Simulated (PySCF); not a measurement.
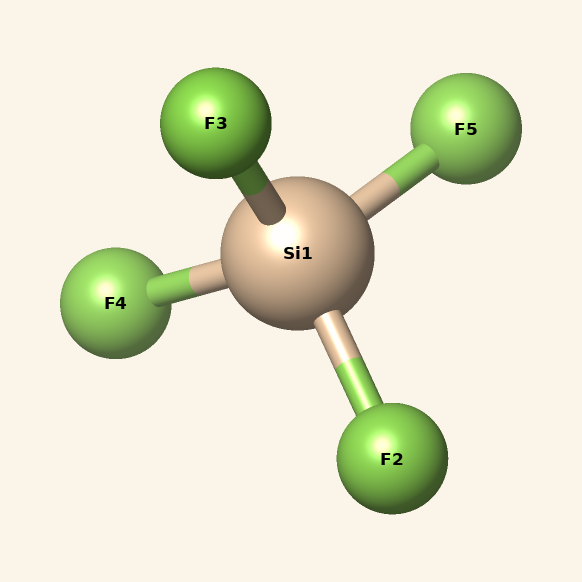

The geometry was computed by an optimisation with PBE0-D3(BJ)/def2-SVP. No frequency run is at hand to confirm it as a minimum. Method: B3LYP/pcJ-1 indirect spin-spin coupling, non-relativistic, gas phase (PySCF 2.14.0). Isotopes: 19F, 29Si.

Give the spin–spin coupling constants of these pairs, with the number of bonds between them: Si1/F5, Si1/F2, Si1/F3, Si1/F4, F2/F4, F2/F5, F2/F3, F3/F4, F3/F5, F4/F5.

| pair | bonds apart | J (Hz) |
| --- | --- | --- |
| Si1, F5 | 1 | 403.5 |
| Si1, F2 | 1 | 403.2 |
| Si1, F3 | 1 | 403.4 |
| Si1, F4 | 1 | 403.4 |
| F2, F4 | 2 | −179.4 |
| F2, F5 | 2 | −179.5 |
| F2, F3 | 2 | −179.3 |
| F3, F4 | 2 | −179.4 |
| F3, F5 | 2 | −179.3 |
| F4, F5 | 2 | −179.2 |

Density functionals are unreliable for couplings to fluorine, so those rows may be far off.

Run time: the B3LYP/pcJ-1 indirect spin-spin coupling run behind this (5 atoms in its input) took 9.3 s of wall time on one thread (processor not recorded).
